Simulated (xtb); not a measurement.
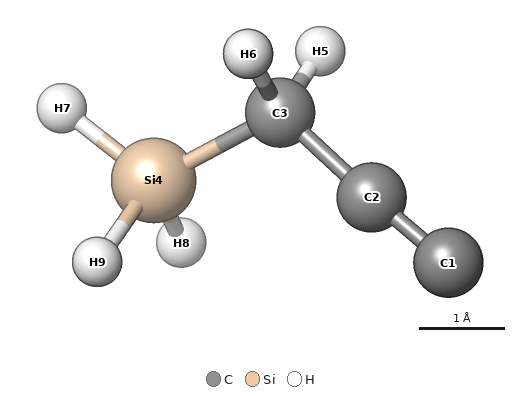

*The structure as given in the input (ball-and-stick view, seen at a tilt; atoms are numbered from 1 in the order of the input).*

Bond lengths as drawn: C–C 1.26 to 1.54 Å, C–H 1.08 to 1.27 Å, C–Si 1.85 Å and H–Si 1.42 to 1.55 Å.

# C3H5Si (charge −1): geometry relaxation (part 1 of 3)

- system: C3H5Si, charge −1, SMILES [C-]#CC[SiH3]
- method: GFN2-xTB (xtb 6.7.1 later snapshot)

Input file (struc.xyz)
```
9
C3H5Si
C      2.874180    -0.401370    -0.323490
C      1.687380     0.018120    -0.364010
C      0.270660     0.615830    -0.414050
Si    -1.008400    -0.476310     0.351990
H      0.078840     0.890120    -1.442040
H      0.228580     1.732850     0.192300
H     -2.341920     0.035070     0.417280
H     -1.083700    -1.724170    -0.324440
H     -0.702060    -0.750160     1.850850
```

Hardware: 1 thread of Arm Neoverse N1, 24 GiB of memory available, shared host.

Launch command:
```bash
xtb struc.xyz -c -1 -o normal --gfn2 > out.txt
```

The program's output
```
* xtb version 6.7.1
   ID    Z sym.   atoms
    1    6 C      1-3
    2   14 Si     4
    3    1 H      5-9

           -------------------------------------------------
          |                Calculation Setup                |
           -------------------------------------------------

          program call               : xtb struc.xyz -c -1 -o normal --gfn2
          coordinate file            : struc.xyz
          omp threads                :                     1

           -------------------------------------------------
          |                 G F N 2 - x T B                 |
           -------------------------------------------------

      * Hamiltonian:
        H0-scaling (s, p, d)           1.850000    2.230000    2.230000
        zeta-weighting                 0.500000
      * Dispersion:
        s8                             2.700000
        a1                             0.520000
        a2                             5.000000
        s9                             5.000000
      * Repulsion:
        kExp                           1.500000    1.000000
        rExp                           1.000000
      * Coulomb:
        alpha                          2.000000
        third order                    shell-resolved
        anisotropic                    true
        a3                             3.000000
        a5                             4.000000
        cn-shift                       1.200000
        cn-exp                         4.000000
        max-rad                        5.000000

          ...................................................
          :                      SETUP                      :
          :.................................................:
          :  # basis functions                  27          :
          :  # atomic orbitals                  26          :
          :  # shells                           14          :
          :  # electrons                        22          :
          :  max. iterations                   250          :
          :  Hamiltonian                  GFN2-xTB          :
          :  restarted?                      false          :
          :  GBSA solvation                  false          :
          :  PC potential                    false          :
          :  electronic temp.          300.0000000     K    :
          :  accuracy                    1.0000000          :
          :  -> integral cutoff          0.2500000E+02      :
          :  -> integral neglect         0.1000000E-07      :
          :  -> SCF convergence          0.1000000E-05 Eh   :
          :  -> wf. convergence          0.1000000E-03 e    :
          :  Broyden damping             0.4000000          :
          :  net charge                         -1          :
          :  unpaired electrons                  0          :
          ...................................................

 iter      E             dE          RMSdq      gap      omega  full diag
   1    -10.7113602 -0.107114E+02  0.749E+00    4.45       0.0  T
   2    -10.6837823  0.275779E-01  0.556E+00    0.69       1.0  T
   3    -10.7317247 -0.479424E-01  0.411E+00    3.69       1.0  T
   4    -10.8489566 -0.117232E+00  0.204E+00    2.88       1.0  T
   5    -10.8697697 -0.208131E-01  0.786E-01    2.32       1.0  T
   6    -10.8693892  0.380442E-03  0.664E-01    2.22       1.0  T
   7    -10.8704905 -0.110129E-02  0.335E-01    2.20       1.0  T
   8    -10.8706269 -0.136352E-03  0.120E-01    2.30       1.0  T
   9    -10.8706571 -0.302323E-04  0.416E-02    2.28       1.0  T
  10    -10.8706567  0.390971E-06  0.174E-02    2.28       1.9  T
  11    -10.8706580 -0.127240E-05  0.372E-03    2.29       9.0  T
  12    -10.8706580 -0.218268E-07  0.157E-03    2.29      21.2  T
  13    -10.8706580 -0.829383E-09  0.416E-04    2.29      80.1  T
  14    -10.8706580 -0.403656E-09  0.718E-05    2.29     464.4  T

   *** convergence criteria satisfied after 14 iterations ***

         #    Occupation            Energy/Eh            Energy/eV
      -------------------------------------------------------------
         1        2.0000           -0.5428449             -14.7716
       ...           ...                  ...                  ...
         5        2.0000           -0.2797012              -7.6111
         6        2.0000           -0.2633731              -7.1667
         7        2.0000           -0.2554996              -6.9525
         8        2.0000           -0.2364526              -6.4342
         9        2.0000           -0.0999421              -2.7196
        10        2.0000           -0.0957695              -2.6060
        11        2.0000           -0.0953276              -2.5940 (HOMO)
        12                         -0.0112005              -0.3048 (LUMO)
        13                          0.0039554               0.1076
        14                          0.0155433               0.4230
        15                          0.0855803               2.3288
        16                          0.0955806               2.6009
       ...                                ...                  ...
        26                          1.1953839              32.5281
      -------------------------------------------------------------
                  HL-Gap            0.0841271 Eh            2.2892 eV
             Fermi-level           -0.0532640 Eh           -1.4494 eV

 SCC (total)                   0 d,  0 h,  0 min,  0.006 sec
 SCC setup                      ...        0 min,  0.000 sec (  1.373%)
 Dispersion                     ...        0 min,  0.000 sec (  0.769%)
 classical contributions        ...        0 min,  0.000 sec (  0.133%)
 integral evaluation            ...        0 min,  0.001 sec ( 11.513%)
 iterations                     ...        0 min,  0.004 sec ( 60.770%)
 molecular gradient             ...        0 min,  0.001 sec ( 23.714%)
 printout                       ...        0 min,  0.000 sec (  1.497%)

         :::::::::::::::::::::::::::::::::::::::::::::::::::::
         ::                     SUMMARY                     ::
         :::::::::::::::::::::::::::::::::::::::::::::::::::::
         :: total energy             -10.712007773153 Eh    ::
         :: gradient norm              0.112222589088 Eh/a0 ::
         :: HOMO-LUMO gap              2.289213655754 eV    ::
         ::.................................................::
         :: SCC energy               -10.870654926487 Eh    ::
         :: -> isotropic ES            0.135973963287 Eh    ::
         :: -> anisotropic ES          0.010431933293 Eh    ::
         :: -> anisotropic XC          0.008519903980 Eh    ::
         :: -> dispersion             -0.006588823724 Eh    ::
         :: repulsion energy           0.158647153334 Eh    ::
         :: add. restraining           0.000000000000 Eh    ::
         :: total charge              -1.000000000000 e     ::
         :::::::::::::::::::::::::::::::::::::::::::::::::::::

      -----------------------------------------------------------
     |                   =====================                   |
     |                        A N C O P T                        |
     |                   =====================                   |
     |               Approximate Normal Coordinate               |
     |                Rational Function Optimizer                |
      -----------------------------------------------------------

          ...................................................
          :                      SETUP                      :
          :.................................................:
          :   optimization level            normal          :
          :   max. optcycles                   200          :
          :   ANC micro-cycles                  20          :
          :   degrees of freedom                21          :
          :.................................................:
          :   RF solver                   davidson          :
          :   write xtbopt.log                true          :
          :   linear?                        false          :
          :   energy convergence         0.5000000E-05 Eh   :
          :   grad. convergence          0.1000000E-02 Eh/α :
          :   maximum RF displ.          1.0000000          :
          :   Hlow (freq-cutoff)         0.1000000E-01      :
          :   Hmax (freq-cutoff)         5.0000000          :
          :   S6 in model hess.         20.0000000          :
          ...................................................

generating ANC from exact Hessian ...
Using Lindh-Hessian (1995)
 Shifting diagonal of input Hessian by    9.1849685069680265E-003
 Lowest  eigenvalues of input Hessian
    0.000000    0.000000    0.000000    0.000000    0.000000    0.000000
    0.010000    0.012720    0.016632    0.019114    0.025617    0.027794
    0.030654    0.040049    0.043297    0.055766    0.069130    0.091515
 Highest eigenvalues
    0.526047    0.640147    0.699413    0.841535    1.051181    1.931906

........................................................................
.............................. CYCLE    1 ..............................
........................................................................

 iter      E             dE          RMSdq      gap      omega  full diag
   1    -10.8706580 -0.108707E+02  0.213E-05    2.29       0.0  T
   2    -10.8706580  0.197176E-12  0.151E-05    2.29    2202.0  T
   3    -10.8706580  0.102141E-11  0.143E-05    2.29    2327.5  T
     SCC iter.                  ...        0 min,  0.001 sec
     gradient                   ...        0 min,  0.001 sec
 * total energy  :   -10.7120078 Eh     change       -0.7540635E-11 Eh
   gradient norm :     0.1122226 Eh/α   predicted     0.0000000E+00 (-100.00%)
   displ. norm   :     0.2451744 α      lambda       -0.2017765E-01
   maximum displ.:     0.1355558 α      in ANC's #16, #14, #9, ...

........................................................................
.............................. CYCLE    2 ..............................
........................................................................

 iter      E             dE          RMSdq      gap      omega  full diag
   1    -10.9009399 -0.109009E+02  0.622E-01    2.33       0.0  T
   2    -10.9000601  0.879862E-03  0.571E-01    2.22       1.0  T
   3    -10.9014605 -0.140046E-02  0.327E-01    2.33       1.0  T
   4    -10.9017523 -0.291770E-03  0.101E-01    2.25       1.0  T
   5    -10.9017554 -0.307422E-05  0.738E-02    2.30       1.0  T
   6    -10.9017687 -0.133469E-04  0.162E-02    2.28       2.1  T
   7    -10.9017692 -0.485630E-06  0.789E-03    2.28       4.2  T
   8    -10.9017692 -0.306976E-07  0.186E-03    2.28      18.0  T
   9    -10.9017692 -0.206028E-08  0.841E-04    2.28      39.6  T
  10    -10.9017692 -0.102008E-08  0.264E-04    2.28     126.0  T
     SCC iter.                  ...        0 min,  0.002 sec
     gradient                   ...        0 min,  0.001 sec
 * total energy  :   -10.7258746 Eh     change       -0.1386686E-01 Eh
   gradient norm :     0.0448319 Eh/α   predicted    -0.1069528E-01 ( -22.87%)
   displ. norm   :     0.3028361 α      lambda       -0.8021502E-02
   maximum displ.:     0.1537065 α      in ANC's #1, #2, #16, ...

........................................................................
.............................. CYCLE    3 ..............................
........................................................................

 iter      E             dE          RMSdq      gap      omega  full diag
   1    -10.9180040 -0.109180E+02  0.747E-01    2.24       0.0  T
   2    -10.9178451  0.158869E-03  0.497E-01    2.11       1.0  T
   3    -10.9164475  0.139762E-02  0.476E-01    2.27       1.0  T
   4    -10.9182857 -0.183820E-02  0.869E-02    2.16       1.0  T
   5    -10.9182832  0.250565E-05  0.422E-02    2.14       1.0  T
   6    -10.9182895 -0.634731E-05  0.141E-02    2.16       2.4  T
   7    -10.9182897 -0.179211E-06  0.414E-03    2.15       8.1  T
   8    -10.9182897 -0.210541E-07  0.144E-03    2.15      23.1  T
   9    -10.9182898 -0.382083E-08  0.543E-04    2.15      61.3  T
  10    -10.9182898 -0.352323E-10  0.212E-04    2.15     156.9  T
     SCC iter.                  ...        0 min,  0.002 sec
     gradient                   ...        0 min,  0.001 sec
 * total energy  :   -10.7271312 Eh     change       -0.1256568E-02 Eh
   gradient norm :     0.0405933 Eh/α   predicted    -0.4378577E-02 ( 248.46%)
   displ. norm   :     0.1760582 α      lambda       -0.3319448E-02
   maximum displ.:     0.1068244 α      in ANC's #1, #3, #2, ...

........................................................................
.............................. CYCLE    4 ..............................
........................................................................

 iter      E             dE          RMSdq      gap      omega  full diag
   1    -10.9078306 -0.109078E+02  0.564E-01    2.23       0.0  T
   2    -10.9077495  0.811155E-04  0.354E-01    2.32       1.0  T
   3    -10.9067311  0.101845E-02  0.367E-01    2.19       1.0  T
   4    -10.9079318 -0.120076E-02  0.353E-02    2.28       1.0  T
   5    -10.9079357 -0.385254E-05  0.153E-02    2.29       2.2  T
   6    -10.9079359 -0.235304E-06  0.697E-03    2.28       4.8  T
   7    -10.9079360 -0.861095E-07  0.207E-03    2.28      16.1  T
   8    -10.9079360 -0.335025E-08  0.804E-04    2.28      41.4  T
   9    -10.9079360 -0.159968E-08  0.179E-04    2.28     185.9  T
     SCC iter.                  ...        0 min,  0.002 sec
     gradient                   ...        0 min,  0.001 sec
 * total energy  :   -10.7286095 Eh     change       -0.1478277E-02 Eh
   gradient norm :     0.0055469 Eh/α   predicted    -0.1711170E-02 (  15.75%)
   displ. norm   :     0.0707938 α      lambda       -0.2435687E-03
   maximum displ.:     0.0419041 α      in ANC's #6, #9, #10, ...

........................................................................
.............................. CYCLE    5 ..............................
........................................................................

 iter      E             dE          RMSdq      gap      omega  full diag
   1    -10.9078403 -0.109078E+02  0.177E-01    2.29       0.0  T
   2    -10.9078379  0.246205E-05  0.117E-01    2.30       1.0  T
   3    -10.9077405  0.974196E-04  0.105E-01    2.27       1.0  T
   4    -10.9078439 -0.103444E-03  0.166E-02    2.29       2.0  T
   5    -10.9078438  0.121646E-06  0.723E-03    2.29       4.6  T
   6    -10.9078440 -0.173145E-06  0.177E-03    2.29      18.9  T
   7    -10.9078440 -0.935293E-09  0.959E-04    2.29      34.7  T
   8    -10.9078440 -0.193104E-08  0.402E-04    2.29      82.9  T
     SCC iter.                  ...        0 min,  0.002 sec
     gradient                   ...        0 min,  0.001 sec
 * total energy  :   -10.7286587 Eh     change       -0.4920077E-04 Eh
   gradient norm :     0.0038886 Eh/α   predicted    -0.1223958E-03 ( 148.77%)
   displ. norm   :     0.0323871 α      lambda       -0.8201164E-04
   maximum displ.:     0.0169324 α      in ANC's #6, #9, #1, ...

........................................................................
.............................. CYCLE    6 ..............................
........................................................................

 iter      E             dE          RMSdq      gap      omega  full diag
   1    -10.9080682 -0.109081E+02  0.789E-02    2.28       0.0  T
   2    -10.9080685 -0.250207E-06  0.507E-02    2.29       1.0  T
   3    -10.9080624  0.605629E-05  0.288E-02    2.29       1.2  T
   4    -10.9080683 -0.592897E-05  0.106E-02    2.28       3.1  T
   5    -10.9080689 -0.578475E-06  0.582E-03    2.29       5.7  T
   6    -10.9080690 -0.701162E-07  0.963E-04    2.29      34.6  T
   7    -10.9080690 -0.260149E-08  0.430E-04    2.29      77.5  T
     SCC iter.                  ...        0 min,  0.002 sec
     gradient                   ...        0 min,  0.001 sec
 * total energy  :   -10.7286992 Eh     change       -0.4047499E-04 Eh
   gradient norm :     0.0011602 Eh/α   predicted    -0.4104862E-04 (   1.42%)
   displ. norm   :     0.0285707 α      lambda       -0.1021995E-04
   maximum displ.:     0.0179726 α      in ANC's #2, #1, #6, ...

........................................................................
.............................. CYCLE    7 ..............................
........................................................................

 iter      E             dE          RMSdq      gap      omega  full diag
   1    -10.9082627 -0.109083E+02  0.643E-02    2.28       0.0  T
   2    -10.9082622  0.557071E-06  0.398E-02    2.28       1.0  T
   3    -10.9082495  0.126855E-04  0.388E-02    2.29       1.0  T
   4    -10.9082634 -0.139284E-04  0.313E-03    2.28      10.6  T
   5    -10.9082635 -0.320060E-07  0.199E-03    2.28      16.8  T
   6    -10.9082635 -0.456671E-08  0.608E-04    2.28      54.9  T
   7    -10.9082635 -0.148619E-09  0.223E-04    2.28     149.2  T
     SCC iter.                  ...        0 min,  0.002 sec
     gradient                   ...        0 min,  0.001 sec
 * total energy  :   -10.7286970 Eh     change        0.2131139E-05 Eh
   gradient norm :     0.0020554 Eh/α   predicted    -0.5110516E-05 (-339.80%)
   displ. norm   :     0.0115044 α      lambda       -0.1130582E-04
   maximum displ.:     0.0073149 α      in ANC's #1, #3, #11, ...
```

Timing: the xtb run behind this (9 atoms in its input) took 0.07 s on one thread of Arm Neoverse N1. The machine was shared with other jobs, which can slow a run.
